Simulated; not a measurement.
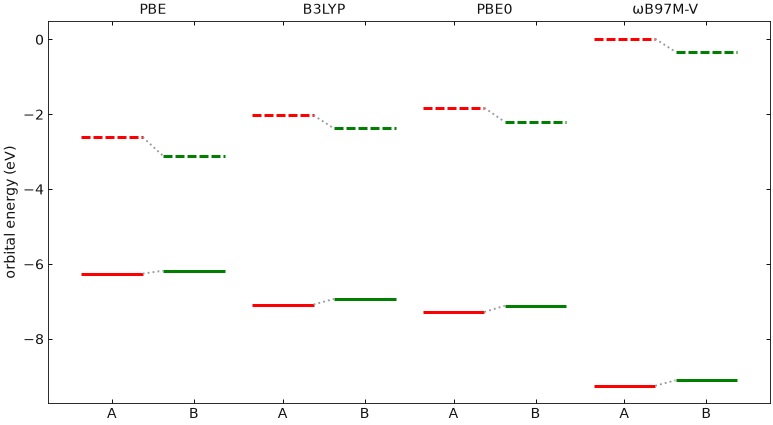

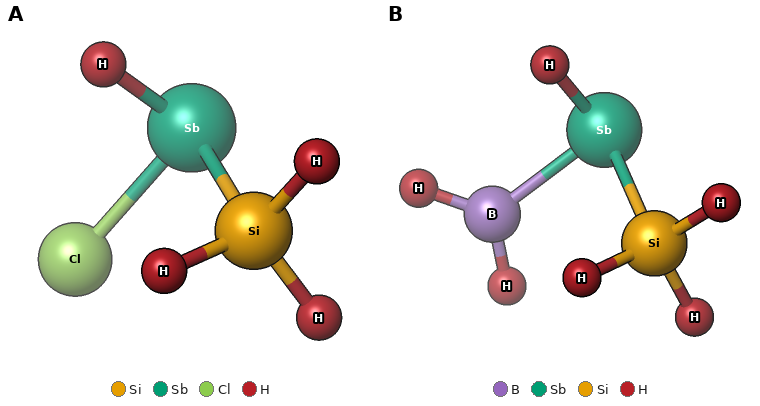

One change: A, SiSbH₄Cl (SMILES [SiH3][SbH][Cl]), becomes B, BSiSbH₆ (SMILES [BH2][SbH][SiH3]). Cl on Sb is replaced by BH₂. HOMO (solid) and LUMO (dashed) computed in def2-TZVPP at PBE0-D4/def2-TZVP geometries, both minima by their frequencies, gas phase. Empty levels above zero depend strongly on the basis.

Question: What does the change do to HOMO and LUMO?

Answer: PBE: the HOMO rises by 0.08 eV, the LUMO falls by 0.50 eV, and the separation goes from 3.65 to 3.06 eV. B3LYP: the HOMO rises by 0.15 eV, the LUMO falls by 0.35 eV, and the separation goes from 5.06 to 4.55 eV. PBE0: the HOMO rises by 0.17 eV, the LUMO falls by 0.38 eV, and the separation goes from 5.46 to 4.91 eV. ωB97M-V: the HOMO rises by 0.15 eV, the LUMO falls by 0.35 eV, and the separation goes from 9.27 to 8.77 eV.

Question: Do the functionals agree on the effect?

Answer: They agree on the direction for both levels; the HOMO shift lies between 0.08 and 0.17 eV and the LUMO shift between −0.50 and −0.35 eV, while the separations themselves differ by up to 5.7 eV between functionals.

Note: core potentials past krypton; spin-orbit coupling is left out, and with Sb it can shift these values.
